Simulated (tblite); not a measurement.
## Geometry relaxation, with input and output: C15H20S (part 2 of 2)

C15H20S; GFN2-xTB geometry optimisation, gas phase (tblite 0.8.0). 

**Trajectory as extended XYZ, continued**
```
36
Properties=species:S:1:pos:R:3:forces:R:3 step=10 energy=-1242.94757
C    -1.3352   -1.2246    0.8449   -0.0040   0.0020  -0.0050
C    -1.2539   -1.2332   -0.6929   -0.0090  -0.0180  -0.0160
C    -1.2589    0.2164   -1.1880   -0.0160  -0.0120  -0.0120
C    -2.4912    0.9680    0.8610   -0.0290   0.0270  -0.0070
C    -2.5040    0.9398   -0.6758   -0.0370   0.0110   0.0030
C    -1.2683    0.2052    1.3675   -0.0130   0.0190   0.0160
C    -0.0002   -1.9478   -1.1942   -0.0020  -0.0260  -0.0270
C     1.3342   -1.2247    0.8462    0.0200   0.0080  -0.0170
C     1.2533   -1.2336   -0.6920    0.0080  -0.0270  -0.0130
C     1.2582    0.2156   -1.1879    0.0150  -0.0100  -0.0100
C     2.4919    0.9668    0.8601    0.0220   0.0210   0.0010
C     2.5036    0.9392   -0.6765    0.0270   0.0100  -0.0030
C    -0.0004    0.8962    0.8622    0.0050   0.0330   0.0290
C    -0.0002    0.9173   -0.6769    0.0030   0.0030   0.0020
C     1.2679    0.2057    1.3674    0.0180   0.0170   0.0200
S    -0.0003   -2.1991    1.6091   -0.0070  -0.0440   0.0210
H    -2.2560   -1.6994    1.1914    0.0050  -0.0070   0.0070
H    -2.1338   -1.7475   -1.0954    0.0160  -0.0210   0.0080
H    -1.2575    0.2229   -2.2835   -0.0090  -0.0170  -0.0040
H    -2.4481    1.9939    1.2309   -0.0070   0.0090  -0.0150
H    -3.3966    0.5120    1.2655   -0.0040   0.0030  -0.0140
H    -2.5271    1.9536   -1.0794    0.0180   0.0040   0.0060
H    -3.3933    0.4246   -1.0441   -0.0010  -0.0080   0.0120
H    -1.2601    0.1909    2.4622   -0.0310  -0.0100   0.0080
H     0.0004   -1.9702   -2.2861   -0.0010   0.0630  -0.0140
H    -0.0011   -2.9817   -0.8434    0.0020  -0.0040  -0.0050
H     2.2556   -1.6987    1.1928   -0.0140  -0.0070   0.0050
H     2.1331   -1.7485   -1.0940   -0.0170  -0.0180   0.0080
H     1.2561    0.2210   -2.2834    0.0110  -0.0150  -0.0030
H     2.4516    1.9926    1.2304    0.0040   0.0100  -0.0140
H     3.3965    0.5084    1.2638    0.0040   0.0040  -0.0140
H     2.5254    1.9530   -1.0798   -0.0150   0.0080   0.0050
H     3.3924    0.4244   -1.0459    0.0080  -0.0100   0.0100
H    -0.0005    1.9209    1.2490    0.0000   0.0180   0.0150
H     0.0003    1.9500   -1.0427   -0.0010  -0.0050   0.0150
H     1.2601    0.1925    2.4623    0.0310  -0.0100   0.0050
36
Properties=species:S:1:pos:R:3:forces:R:3 step=11 energy=-1242.94825
C    -1.3347   -1.2247    0.8450   -0.0170   0.0110  -0.0110
C    -1.2539   -1.2342   -0.6926   -0.0050  -0.0030  -0.0220
C    -1.2595    0.2155   -1.1878   -0.0120   0.0000  -0.0040
C    -2.4919    0.9687    0.8615   -0.0270   0.0210  -0.0270
C    -2.5051    0.9400   -0.6758   -0.0170   0.0050   0.0030
C    -1.2682    0.2055    1.3673   -0.0310   0.0240   0.0140
C    -0.0003   -1.9485   -1.1947   -0.0010  -0.0080  -0.0200
C     1.3336   -1.2251    0.8458    0.0320   0.0270  -0.0140
C     1.2532   -1.2345   -0.6920    0.0060  -0.0120  -0.0140
C     1.2587    0.2150   -1.1877    0.0140  -0.0060  -0.0060
C     2.4925    0.9676    0.8603    0.0210   0.0150  -0.0120
C     2.5046    0.9394   -0.6767    0.0120   0.0040   0.0030
C     0.0001    0.8969    0.8631   -0.0050   0.0160   0.0240
C    -0.0003    0.9164   -0.6764    0.0030   0.0030   0.0040
C     1.2684    0.2056    1.3674    0.0210   0.0300   0.0140
S    -0.0003   -2.1989    1.6087   -0.0090  -0.0540   0.0340
H    -2.2559   -1.6985    1.1910    0.0020  -0.0120   0.0130
H    -2.1330   -1.7488   -1.0955    0.0050  -0.0250   0.0090
H    -1.2583    0.2219   -2.2834   -0.0070  -0.0150   0.0020
H    -2.4489    1.9954    1.2305   -0.0080  -0.0100  -0.0150
H    -3.3980    0.5122    1.2650    0.0120   0.0110  -0.0120
H    -2.5267    1.9545   -1.0795    0.0120  -0.0150   0.0080
H    -3.3943    0.4241   -1.0442    0.0070   0.0050   0.0150
H    -1.2623    0.1904    2.4617   -0.0210  -0.0080   0.0210
H     0.0004   -1.9665   -2.2866   -0.0020   0.0440  -0.0110
H    -0.0009   -2.9826   -0.8439    0.0020   0.0020  -0.0200
H     2.2552   -1.6978    1.1924   -0.0040  -0.0180   0.0090
H     2.1324   -1.7499   -1.0941   -0.0070  -0.0210   0.0070
H     1.2570    0.2201   -2.2831    0.0070  -0.0120  -0.0030
H     2.4523    1.9940    1.2302    0.0040  -0.0090  -0.0160
H     3.3975    0.5087    1.2632   -0.0020   0.0100  -0.0110
H     2.5250    1.9537   -1.0798   -0.0090  -0.0080   0.0040
H     3.3935    0.4239   -1.0459   -0.0040   0.0030   0.0130
H    -0.0006    1.9217    1.2506    0.0030   0.0100   0.0060
H     0.0003    1.9489   -1.0416   -0.0010   0.0050   0.0040
H     1.2623    0.1919    2.4621    0.0240  -0.0110   0.0130
36
Properties=species:S:1:pos:R:3:forces:R:3 step=12 energy=-1242.94883
C    -1.3347   -1.2245    0.8449   -0.0190   0.0130  -0.0070
C    -1.2540   -1.2352   -0.6926   -0.0020   0.0100  -0.0140
C    -1.2603    0.2147   -1.1876   -0.0020   0.0090   0.0040
C    -2.4930    0.9696    0.8615   -0.0130   0.0080  -0.0310
C    -2.5063    0.9403   -0.6759    0.0090  -0.0040   0.0000
C    -1.2688    0.2061    1.3674   -0.0330   0.0170   0.0090
C    -0.0004   -1.9492   -1.1954    0.0000   0.0140  -0.0090
C     1.3337   -1.2249    0.8453    0.0250   0.0280  -0.0010
C     1.2532   -1.2356   -0.6922    0.0030   0.0050  -0.0060
C     1.2594    0.2142   -1.1875    0.0060  -0.0010   0.0000
C     2.4935    0.9685    0.8603    0.0100   0.0040  -0.0180
C     2.5057    0.9396   -0.6768   -0.0070  -0.0040   0.0040
C     0.0003    0.8977    0.8643   -0.0120  -0.0020   0.0130
C    -0.0002    0.9155   -0.6759    0.0020   0.0030   0.0060
C     1.2693    0.2060    1.3676    0.0140   0.0270   0.0060
S    -0.0004   -2.1994    1.6089   -0.0060  -0.0340   0.0240
H    -2.2561   -1.6977    1.1908    0.0010  -0.0150   0.0150
H    -2.1323   -1.7506   -1.0955   -0.0050  -0.0260   0.0090
H    -1.2592    0.2206   -2.2833   -0.0050  -0.0100   0.0050
H    -2.4498    1.9966    1.2300   -0.0090  -0.0150  -0.0140
H    -3.3992    0.5126    1.2645    0.0170   0.0150  -0.0080
H    -2.5261    1.9549   -1.0795    0.0060  -0.0240   0.0050
H    -3.3952    0.4237   -1.0441    0.0070   0.0130   0.0140
H    -1.2649    0.1898    2.4617   -0.0140  -0.0040   0.0260
H     0.0004   -1.9622   -2.2873   -0.0030   0.0230  -0.0100
H    -0.0008   -2.9835   -0.8450    0.0000   0.0060  -0.0350
H     2.2550   -1.6972    1.1922    0.0030  -0.0250   0.0110
H     2.1317   -1.7516   -1.0941    0.0040  -0.0230   0.0040
H     1.2580    0.2189   -2.2829    0.0050  -0.0070  -0.0030
H     2.4531    1.9952    1.2299    0.0050  -0.0150  -0.0160
H     3.3984    0.5093    1.2626   -0.0010   0.0120  -0.0060
H     2.5245    1.9543   -1.0797   -0.0040  -0.0170   0.0010
H     3.3946    0.4236   -1.0458   -0.0090   0.0120   0.0120
H    -0.0006    1.9224    1.2522    0.0050   0.0050  -0.0030
H     0.0003    1.9479   -1.0405   -0.0010   0.0120  -0.0040
H     1.2648    0.1911    2.4621    0.0190  -0.0080   0.0160
36
Properties=species:S:1:pos:R:3:forces:R:3 step=14 energy=-1242.94952
C    -1.3354   -1.2238    0.8447   -0.0050  -0.0010   0.0100
C    -1.2544   -1.2360   -0.6929   -0.0020   0.0080   0.0120
C    -1.2612    0.2141   -1.1872    0.0110   0.0030   0.0050
C    -2.4947    0.9710    0.8603    0.0150  -0.0110  -0.0030
C    -2.5071    0.9403   -0.6760    0.0240  -0.0100  -0.0060
C    -1.2707    0.2074    1.3680   -0.0020  -0.0080   0.0060
C    -0.0004   -1.9490   -1.1966    0.0010   0.0300   0.0020
C     1.3347   -1.2238    0.8450   -0.0030  -0.0050   0.0190
C     1.2536   -1.2366   -0.6925    0.0040   0.0120   0.0120
C     1.2605    0.2133   -1.1872   -0.0090   0.0040   0.0030
C     2.4950    0.9698    0.8595   -0.0120  -0.0100  -0.0050
C     2.5065    0.9396   -0.6770   -0.0190  -0.0080  -0.0020
C     0.0001    0.8984    0.8663   -0.0060  -0.0130  -0.0020
C    -0.0001    0.9145   -0.6749   -0.0010   0.0040   0.0030
C     1.2708    0.2074    1.3682   -0.0060  -0.0060   0.0030
S    -0.0007   -2.2007    1.6099    0.0030   0.0260  -0.0120
H    -2.2565   -1.6973    1.1912    0.0000  -0.0150   0.0120
H    -2.1316   -1.7542   -1.0951   -0.0060  -0.0130   0.0080
H    -1.2606    0.2186   -2.2828    0.0010   0.0010   0.0020
H    -2.4516    1.9975    1.2287   -0.0080  -0.0010  -0.0110
H    -3.4002    0.5140    1.2635    0.0010   0.0090  -0.0020
H    -2.5253    1.9544   -1.0794    0.0000  -0.0100  -0.0080
H    -3.3961    0.4240   -1.0435    0.0000   0.0090   0.0030
H    -1.2689    0.1890    2.4626   -0.0100   0.0040   0.0120
H     0.0002   -1.9557   -2.2886   -0.0010   0.0030  -0.0070
H    -0.0005   -2.9842   -0.8486   -0.0010   0.0120  -0.0450
H     2.2553   -1.6973    1.1923    0.0040  -0.0200   0.0100
H     2.1309   -1.7549   -1.0939    0.0070  -0.0130   0.0050
H     1.2594    0.2172   -2.2827   -0.0010   0.0020  -0.0010
H     2.4544    1.9961    1.2287    0.0050  -0.0010  -0.0120
H     3.3998    0.5108    1.2617    0.0040   0.0080  -0.0010
H     2.5239    1.9540   -1.0798    0.0000  -0.0110  -0.0070
H     3.3957    0.4240   -1.0451   -0.0040   0.0110   0.0040
H    -0.0005    1.9234    1.2541    0.0030   0.0000  -0.0110
H     0.0002    1.9470   -1.0393    0.0000   0.0090  -0.0070
H     1.2690    0.1898    2.4628    0.0110   0.0020   0.0100
36
Properties=species:S:1:pos:R:3:forces:R:3 step=15 energy=-1242.94979
C    -1.3359   -1.2235    0.8449    0.0020  -0.0080   0.0150
C    -1.2546   -1.2361   -0.6929   -0.0030   0.0000   0.0180
C    -1.2612    0.2139   -1.1869    0.0090  -0.0040   0.0010
C    -2.4950    0.9713    0.8596    0.0180  -0.0120   0.0120
C    -2.5068    0.9400   -0.6763    0.0140  -0.0050  -0.0040
C    -1.2716    0.2077    1.3685    0.0130  -0.0150   0.0060
C    -0.0004   -1.9481   -1.1971    0.0010   0.0220   0.0020
C     1.3352   -1.2234    0.8454   -0.0090  -0.0180   0.0160
C     1.2539   -1.2366   -0.6923    0.0040   0.0050   0.0140
C     1.2606    0.2131   -1.1871   -0.0100   0.0020   0.0020
C     2.4953    0.9700    0.8590   -0.0150  -0.0100   0.0050
C     2.5063    0.9394   -0.6770   -0.0120  -0.0040  -0.0030
C    -0.0002    0.8984    0.8671    0.0020  -0.0100  -0.0040
C    -0.0001    0.9143   -0.6745   -0.0020   0.0030   0.0000
C     1.2713    0.2080    1.3685   -0.0090  -0.0190   0.0050
S    -0.0007   -2.2008    1.6101    0.0040   0.0370  -0.0190
H    -2.2565   -1.6977    1.1918    0.0000  -0.0130   0.0090
H    -2.1315   -1.7558   -1.0946    0.0000  -0.0010   0.0090
H    -1.2610    0.2179   -2.2824    0.0050   0.0040  -0.0010
H    -2.4524    1.9976    1.2279   -0.0040   0.0070  -0.0090
H    -3.4003    0.5148    1.2630   -0.0070   0.0030  -0.0020
H    -2.5249    1.9538   -1.0795    0.0010   0.0010  -0.0130
H    -3.3963    0.4245   -1.0430   -0.0010   0.0030  -0.0030
H    -1.2706    0.1888    2.4634   -0.0080   0.0070   0.0020
H     0.0000   -1.9533   -2.2893    0.0000   0.0040  -0.0030
H    -0.0005   -2.9840   -0.8512   -0.0010   0.0120  -0.0410
H     2.2553   -1.6981    1.1927    0.0000  -0.0120   0.0080
H     2.1308   -1.7565   -1.0936    0.0010  -0.0020   0.0080
H     1.2599    0.2166   -2.2827   -0.0050   0.0040   0.0010
H     2.4550    1.9963    1.2278    0.0030   0.0060  -0.0090
H     3.4003    0.5116    1.2612    0.0040   0.0050  -0.0010
H     2.5237    1.9535   -1.0800   -0.0010  -0.0030  -0.0100
H     3.3958    0.4245   -1.0447   -0.0010   0.0040  -0.0010
H    -0.0003    1.9237    1.2544    0.0000  -0.0040  -0.0110
H     0.0001    1.9470   -1.0391    0.0010   0.0030  -0.0040
H     1.2709    0.1894    2.4634    0.0060   0.0080   0.0040
36
Properties=species:S:1:pos:R:3:forces:R:3 step=17 energy=-1242.95020
C    -1.3365   -1.2235    0.8458    0.0050  -0.0080   0.0090
C    -1.2552   -1.2362   -0.6919    0.0010  -0.0060   0.0100
C    -1.2609    0.2135   -1.1866   -0.0040  -0.0080  -0.0020
C    -2.4946    0.9712    0.8590    0.0030   0.0000   0.0130
C    -2.5058    0.9394   -0.6767   -0.0100   0.0070   0.0030
C    -1.2724    0.2076    1.3697    0.0140  -0.0070   0.0020
C    -0.0003   -1.9458   -1.1978   -0.0010  -0.0030  -0.0020
C     1.3355   -1.2235    0.8466   -0.0030  -0.0150  -0.0010
C     1.2546   -1.2365   -0.6913   -0.0020  -0.0060   0.0040
C     1.2605    0.2128   -1.1868    0.0000  -0.0030   0.0010
C     2.4951    0.9699    0.8586   -0.0040   0.0010   0.0090
C     2.5055    0.9390   -0.6772    0.0070   0.0060  -0.0010
C    -0.0004    0.8980    0.8682    0.0100  -0.0060  -0.0030
C    -0.0001    0.9142   -0.6738   -0.0010  -0.0050  -0.0030
C     1.2717    0.2079    1.3695    0.0010  -0.0160   0.0050
S    -0.0007   -2.1995    1.6096    0.0000   0.0080   0.0020
H    -2.2563   -1.6993    1.1933    0.0010  -0.0050   0.0050
H    -2.1312   -1.7583   -1.0933    0.0060   0.0160   0.0090
H    -1.2613    0.2169   -2.2820    0.0110   0.0040  -0.0030
H    -2.4538    1.9982    1.2259    0.0060   0.0070  -0.0040
H    -3.4008    0.5161    1.2620   -0.0080  -0.0050  -0.0010
H    -2.5241    1.9529   -1.0803    0.0040   0.0080  -0.0130
H    -3.3965    0.4252   -1.0424    0.0030  -0.0050  -0.0090
H    -1.2737    0.1889    2.4648    0.0010   0.0080  -0.0060
H    -0.0002   -1.9490   -2.2904    0.0010   0.0150   0.0040
H    -0.0005   -2.9831   -0.8574    0.0000  -0.0010  -0.0220
H     2.2552   -1.7001    1.1939   -0.0060   0.0000   0.0050
H     2.1306   -1.7589   -1.0926   -0.0060   0.0160   0.0110
H     1.2604    0.2159   -2.2825   -0.0100   0.0040   0.0050
H     2.4560    1.9968    1.2258   -0.0060   0.0070  -0.0020
H     3.4012    0.5130    1.2604   -0.0030  -0.0010  -0.0020
H     2.5230    1.9526   -1.0808   -0.0030   0.0070  -0.0100
H     3.3959    0.4253   -1.0440    0.0000  -0.0050  -0.0080
H     0.0000    1.9240    1.2543   -0.0020  -0.0130  -0.0070
H     0.0001    1.9471   -1.0389    0.0000  -0.0090   0.0030
H     1.2741    0.1892    2.4645   -0.0050   0.0110  -0.0020
36
Properties=species:S:1:pos:R:3:forces:R:3 step=18 energy=-1242.95032
C    -1.3366   -1.2237    0.8463    0.0030  -0.0040   0.0040
C    -1.2552   -1.2363   -0.6914    0.0030  -0.0030   0.0030
C    -1.2608    0.2132   -1.1865   -0.0060  -0.0030   0.0000
C    -2.4944    0.9712    0.8592   -0.0050   0.0050   0.0030
C    -2.5057    0.9394   -0.6767   -0.0110   0.0070   0.0030
C    -1.2722    0.2074    1.3700    0.0030   0.0010  -0.0010
C    -0.0003   -1.9451   -1.1981   -0.0010  -0.0080  -0.0030
C     1.3355   -1.2240    0.8469    0.0010  -0.0040  -0.0040
C     1.2546   -1.2366   -0.6910   -0.0050  -0.0050   0.0000
C     1.2604    0.2127   -1.1867    0.0030  -0.0020   0.0020
C     2.4948    0.9699    0.8586    0.0030   0.0050   0.0020
C     2.5053    0.9390   -0.6773    0.0080   0.0060   0.0000
C    -0.0003    0.8977    0.8684    0.0070  -0.0070  -0.0020
C    -0.0001    0.9140   -0.6737    0.0000  -0.0070  -0.0010
C     1.2718    0.2074    1.3698    0.0050  -0.0040   0.0010
S    -0.0007   -2.1989    1.6095   -0.0010  -0.0120   0.0140
H    -2.2562   -1.6999    1.1938    0.0030  -0.0030   0.0040
H    -2.1311   -1.7586   -1.0927    0.0030   0.0150   0.0080
H    -1.2611    0.2168   -2.2820    0.0110   0.0020   0.0000
H    -2.4541    1.9985    1.2252    0.0090   0.0030  -0.0010
H    -3.4011    0.5163    1.2617   -0.0020  -0.0040  -0.0010
H    -2.5238    1.9529   -1.0809    0.0040   0.0040  -0.0080
H    -3.3965    0.4253   -1.0425    0.0040  -0.0040  -0.0080
H    -1.2745    0.1891    2.4650    0.0060   0.0070  -0.0040
H    -0.0002   -1.9475   -2.2906    0.0010   0.0200   0.0030
H    -0.0005   -2.9829   -0.8597    0.0000  -0.0080  -0.0140
H     2.2550   -1.7008    1.1944   -0.0050   0.0000   0.0040
H     2.1304   -1.7592   -1.0921   -0.0030   0.0160   0.0090
H     1.2602    0.2159   -2.2824   -0.0100   0.0030   0.0050
H     2.4561    1.9971    1.2252   -0.0090   0.0020   0.0000
H     3.4013    0.5134    1.2601   -0.0040  -0.0010  -0.0010
H     2.5228    1.9526   -1.0813   -0.0030   0.0050  -0.0070
H     3.3959    0.4254   -1.0440   -0.0020  -0.0050  -0.0080
H     0.0000    1.9238    1.2540   -0.0010  -0.0130  -0.0040
H     0.0001    1.9470   -1.0388    0.0000  -0.0100   0.0040
H     1.2748    0.1894    2.4648   -0.0080   0.0080  -0.0020
```

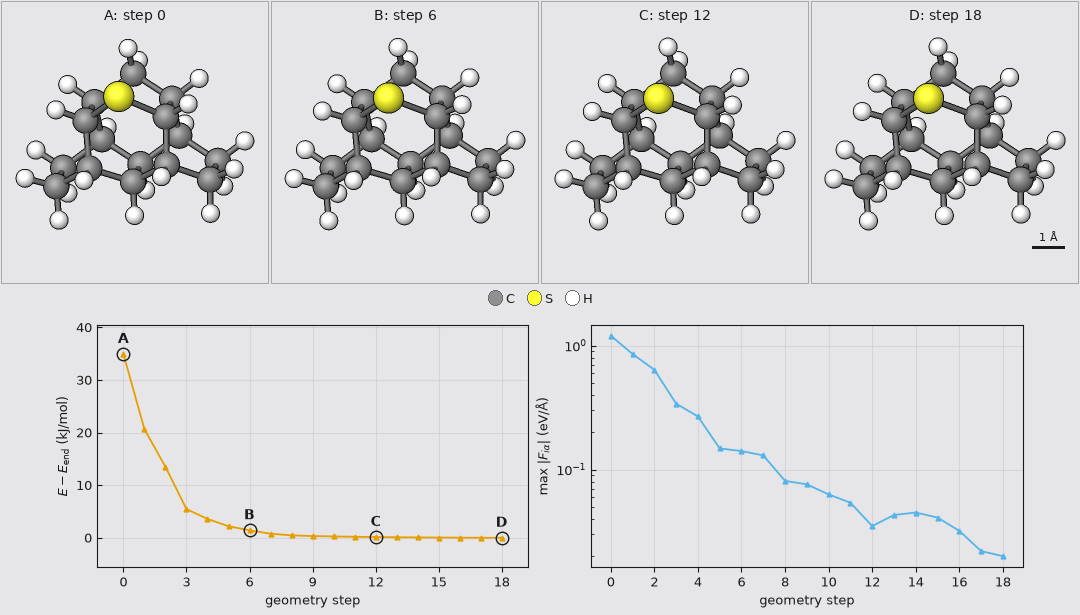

Frames of the relaxation (ball-and-stick view, seen at a tilt) above the curves, on which the letters mark them (steps are counted from 0).

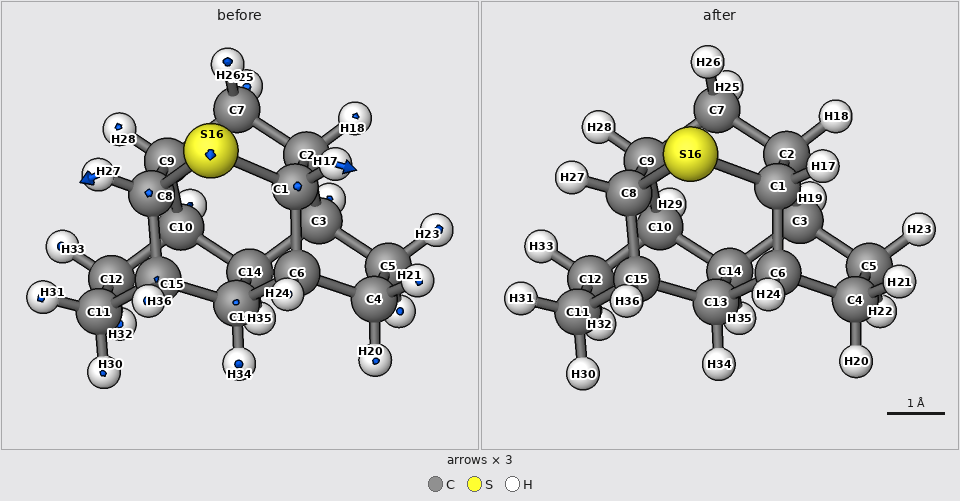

Before (left) and after (right) the relaxation, at one scale (ball-and-stick view, seen at a tilt). The blue arrows give the displacements, magnified 3 times. The largest moves after the best rigid fit, 0.14 Å, are those of H17 and H27. By element the largest moves are H 0.14 Å, S 0.07 Å, C 0.06 Å. Among the contacts that change: C5–H23 1.065 → 1.092 Å, C13–H34 1.070 → 1.096 Å, C10–H29 1.076 → 1.096 Å, C12–H33 1.073 → 1.092 Å. Among the angles that change: S16–C8–H27 97.1° → 104.5°, C1–S16–C8 91.2° → 94.4°, C15–C8–H27 112.3° → 109.6°. After 18 geometry steps the energy has fallen by 34.9 kJ/mol. The largest force component goes from 1.2 to 0.02 eV/Å. (Atoms are counted from 1 in the order of the input.)

Time and hardware: the GFN2-xTB geometry optimisation behind this (36 atoms in its input) needed 0.9 s of wall time on one thread of Intel Xeon Platinum 8259CL, with a peak memory of 0.16 GiB. The host was shared with other jobs, which can slow a run.
